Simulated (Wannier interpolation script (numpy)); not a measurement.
# Spin Hall conductance of a 1T TaS₂ monolayer

A single layer of TaS₂ in the 1T form, a = 3.382 Å in the plane, relaxed without spin–orbit coupling. Bands with spin–orbit coupling from PBE in Quantum ESPRESSO were turned into Wannier functions on 5 × 5 × 1 k-points and interpolated to 180 × 180 × 1 for the sum, with Fermi occupations at 100 K. The spin points along the normal z, the current along x and the field along y; exchanging x and y turns the sign.

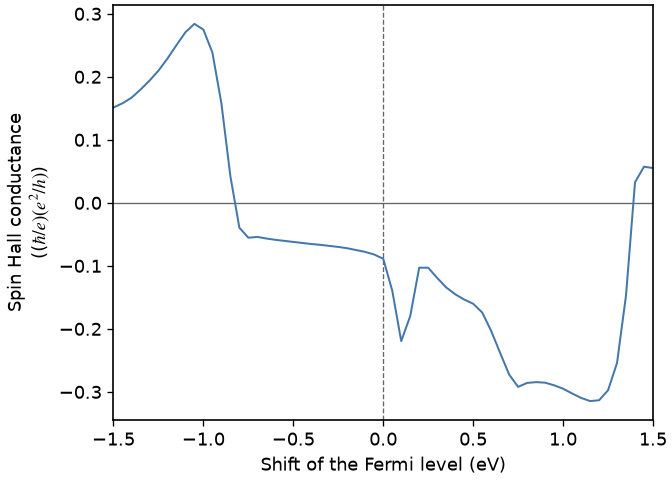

At the Fermi level the spin Hall conductance is −0.09 (ħ/e)(e²/h), and between −0.22 and −0.08 within 0.1 eV to either side. The curve lies farthest from zero at +1.15 eV, with −0.31 (ħ/e)(e²/h). The shift moves the filling alone; the bands stay those of the pure crystal. Only the intrinsic part is computed, which comes from the bands of the perfect crystal; scattering at impurities adds to it in experiment.

Measured cost of this study's runs, whether or not they are used above (PBE, spin-orbit, TaS2, 3 atoms, cutoff 802.7 eV), on shared hosts:

| program | run | k-mesh | hardware | wall time |
| --- | --- | --- | --- | --- |
| Quantum ESPRESSO's pw.x | SCF | 7×7×1 | 4 MPI ranks of Intel Xeon Platinum 8559C (Emerald Rapids) | 32 s |
| Quantum ESPRESSO's pw.x | states at fixed density | 5×5×1 | 4 MPI ranks of Intel Xeon Platinum 8559C (Emerald Rapids) | 3.4 min |
| Wannier interpolation script | sums over meshes up to 180×180×1 | 5×5×1 | 4 threads of Intel Xeon Platinum 8559C (Emerald Rapids) | 3.7 s |

Each time is that of one step. Some steps read the files of earlier runs, which need not all be listed here.
